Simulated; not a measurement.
**WH3SO3F: single-point calculation**

WH3SO3F, multiplicity 4, set up with UKS wB97X-V/def2-TZVPD.

The geometry comes from this level: PBE0-D4/def2-TZVP.

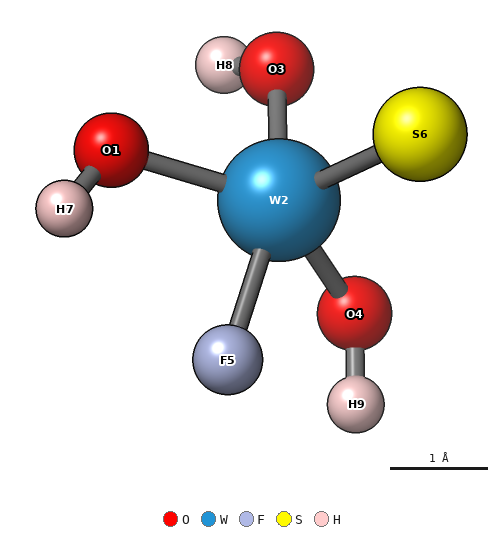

**Figure 1.** The structure as given in the input (ball-and-stick view, seen at a tilt; atoms are numbered from 1 in the order of the input). Sticks mark near contacts. Bond lengths as drawn: F–W 1.91 Å, H–O 0.96 Å, O–W 1.86 to 1.89 Å and S–W 2.12 Å.

## The input
```yaml
crystal:
  periodic: [false, false, false]
  atoms:
    - {symbol: O, position_ang: [1.605665, -0.270767, 0.800091]}
    - {symbol: W, position_ang: [-0.089958, 0.266469, 0.148338]}
    - {symbol: O, position_ang: [-0.902050, -1.007794, 1.235549]}
    - {symbol: O, position_ang: [-1.272756, -0.193893, -1.258093]}
    - {symbol: F, position_ang: [0.969650, 0.881674, -1.311098]}
    - {symbol: S, position_ang: [-0.679482, 2.092441, 1.041274]}
    - {symbol: H, position_ang: [2.385960, 0.028570, 0.324715]}
    - {symbol: H, position_ang: [-0.864681, -1.963514, 1.144503]}
    - {symbol: H, position_ang: [-1.063849, 0.120514, -2.142378]}
basis:
  gaussian: {orbitals: def2-TZVPD}
magnetization: {spin_polarized: true, initial_magnetization: 3}
hamiltonian: {xc: {name: wB97X-V}}
accuracy: high
scf: {lower_state_search: off}
```

Launched with:
```bash
dft run in.yaml --threads 4 --pin off --events-out ev --progress --plain --max-ram 11315MiB
```

## What the program printed
```
Error: a molecule whose nuclei and cores have a total charge of 66 cannot have a net charge of 0 together with 3 unpaired electrons
```

## What the run reported

```tsv
quantity	value
outcome	refused by the program
hardware	4 threads of Intel Xeon @ 2.50GHz, 15 GiB of memory available, shared host
```

## Diagnosis

The input was spoiled on purpose: the charge and multiplicity don't fit the number of electrons. The program refused the input: “a molecule whose nuclei and cores have a total charge of 66 cannot have a net charge of 0 together with 3 unpaired electrons”

Time and hardware: the run behind this (9 atoms in its input) lasted 0.05 s of wall time on 4 threads of Intel Xeon Platinum 8259CL. The machine was shared with other jobs. The program was a development build.
